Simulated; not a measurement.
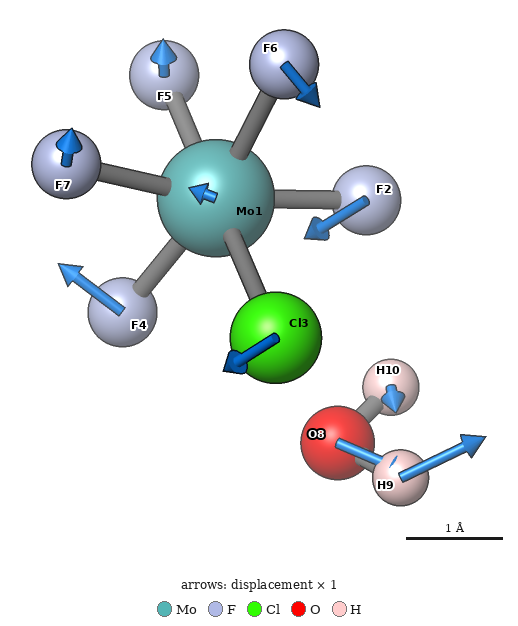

A relaxation of MoH$_{2}$OClF$_{5}$. The starting structure is drawn; blue arrows show the displacements, at their true length. The two geometries are superimposed by the best rigid fit.

A ball-and-stick model, seen from a free direction.

The run was meant to prepare an end point of a later path (reaction) calculation, from a guessed geometry; whether the relaxed structure still is that end point isn't judged here.

Computed with an electronic-structure code, RKS PBE-D4/def2-SVP.

The input:
```yaml
crystal:
  periodic: [false, false, false]
  atoms:
    - { symbol: Mo, position_ang: [-0.03866, -0.135125, -0.154006] }
    - { symbol: F, position_ang: [0.049508, -0.174413, 1.657297] }
    - { symbol: Cl, position_ang: [2.207335, -0.396149, -0.531163] }
    - { symbol: F, position_ang: [-0.10846, 1.677994, -0.44592] }
    - { symbol: F, position_ang: [-1.884487, -0.047226, 0.067052] }
    - { symbol: F, position_ang: [-0.223408, -1.980562, -0.077296] }
    - { symbol: F, position_ang: [-0.353758, -0.340487, -1.968829] }
    - { symbol: O, position_ang: [1.662337, 1.814082, 1.501316] }
    - { symbol: H, position_ang: [2.533612, 1.422286, 1.714453] }
    - { symbol: H, position_ang: [1.11768, 1.5518, 2.285496] }
basis:
  gaussian: { orbitals: def2-SVP }
hamiltonian:
  xc: pbe
  dispersion: d4
relax:
  f_tol: 0.03
  max_steps: 50
```

Launched with:
```bash
dft run input.yaml --threads 4 --pin off --max-ram 5120MiB --backend cpu --events-out ev --progress --plain --runs-dir out
```

> Describe the change and its energy.

The atom that moves furthest after the best rigid fit is H9 (1.01 Å). By element the largest moves are H 1.01 Å, O 0.93 Å, F 0.90 Å, Cl 0.86 Å, Mo 0.32 Å. Among the contacts that change: Mo1–O8 3.071 → 3.913 Å, Mo1–F2 1.814 → 1.871 Å, Mo1–Cl3 2.292 → 2.272 Å, O8–H10 0.990 → 0.978 Å. Bond angles that change, for instance: F2–Mo1–F4 100.5° → 89.3°, F4–Mo1–F6 169.6° → 177.5°, F2–Mo1–F7 169.6° → 176.5°. The energy falls by 24.3 kJ/mol in 17 accepted moves (18 points after the start). The largest force component goes from 1.5 to 0.019 eV/Å. The line search rejected the trial step at point 13 of the run, counted from 0.

The PBE-D4/def2-SVP relaxation behind this (10 atoms in its input) took 38 s (wall time) on 4 threads of Arm Neoverse V2, with a peak memory of 0.22 GiB. The host was shared, so the time is rough. The program was a development build.
